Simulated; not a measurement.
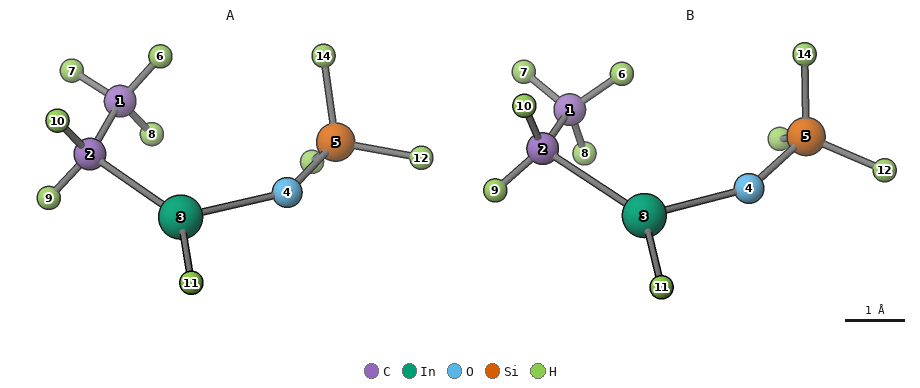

Two geometries of C2H9InOSi, drawn at one scale. One is the start of a relaxation, the other its converged end. The picture is a ball-and-stick view, seen from a free direction.

All numbers below come from RKS PBE0-D4/def2-TZVP. Set-up: force threshold 0.005 eV/Å; at most 150 steps.

> Which one is relaxed?

Structure A is the relaxed one. The start comes from GFN2-xTB. After 19 geometry steps the energy has fallen by 15.4 kJ/mol. The largest force component goes from 1.2 to 0.0038 eV/Å. The forces were under the threshold at step 12 (counted from 0), but the run went on from there. The largest move after the best rigid fit is that of an H atom, 0.58 Å. By element the largest moves are H 0.58 Å, C 0.26 Å, Si 0.22 Å, In 0.12 Å, O 0.12 Å. Near-neighbour distances that change, for instance: C–In 2.260 → 2.149 Å, H–In 1.744 → 1.708 Å, H–Si 1.465 → 1.490 Å, In–O 1.979 → 2.004 Å. Among the angles between lasting bonds that change: In–O–Si 152.2° → 145.3°, C–C–In 109.0° → 113.9°, O–Si–H 106.5° → 110.5°. The run took about 40 s of wall time on a shared GPU.

Hardware used: one NVIDIA H100 GPU, with 2 threads of AMD EPYC 7R13. The host and GPU were shared with other jobs. The program was a development build.
